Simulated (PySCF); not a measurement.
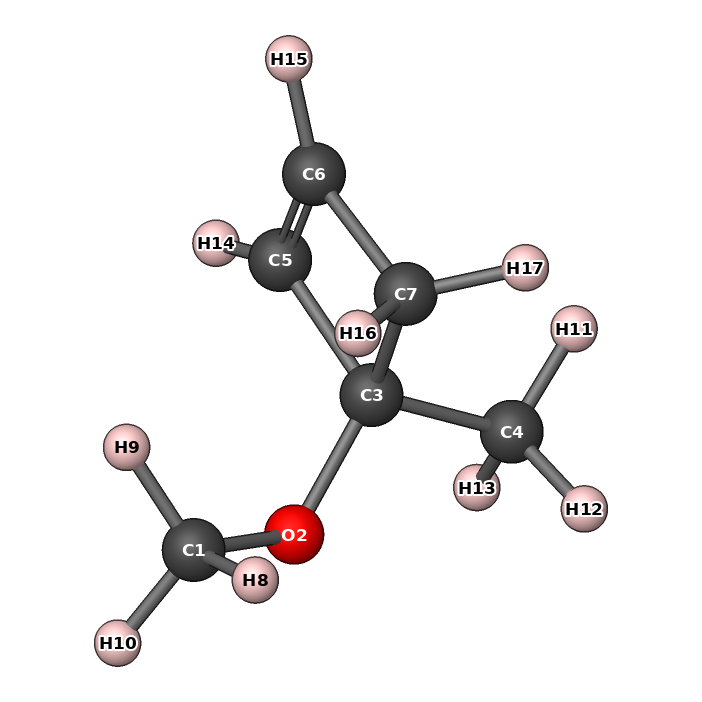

The questions are on isotropic NMR shieldings of the H atoms. Geometry: an image of a reaction path computed with GFN2-xTB, not a minimum. Level of theory: GIAO PBE0/pcSseg-1 NMR shielding, non-relativistic, gas phase (PySCF 2.14.0).

Which H atom is the most shielded (lowest chemical shift)?

H11 (30.75 ppm).

Which H atom is the least shielded (highest chemical shift)?

H15 (25.28 ppm).

How wide is the range of H shifts?

5.47 ppm.

List the isotropic NMR shieldings of the H atoms.

```json
{"atom": "H8", "σ (ppm)": "28.25"}
{"atom": "H9", "σ (ppm)": "28.39"}
{"atom": "H10", "σ (ppm)": "28.04"}
{"atom": "H11", "σ (ppm)": "30.75"}
{"atom": "H12", "σ (ppm)": "30.14"}
{"atom": "H13", "σ (ppm)": "30.08"}
{"atom": "H14", "σ (ppm)": "25.51"}
{"atom": "H15", "σ (ppm)": "25.28"}
{"atom": "H16", "σ (ppm)": "28.69"}
{"atom": "H17", "σ (ppm)": "29.56"}
```

Run time: the PBE0/pcSseg-1 NMR shielding run behind this (17 atoms in its input) took 16 s on one thread of Intel Xeon Platinum 8559C, with a peak memory of 0.79 GiB. The host was shared with other jobs.
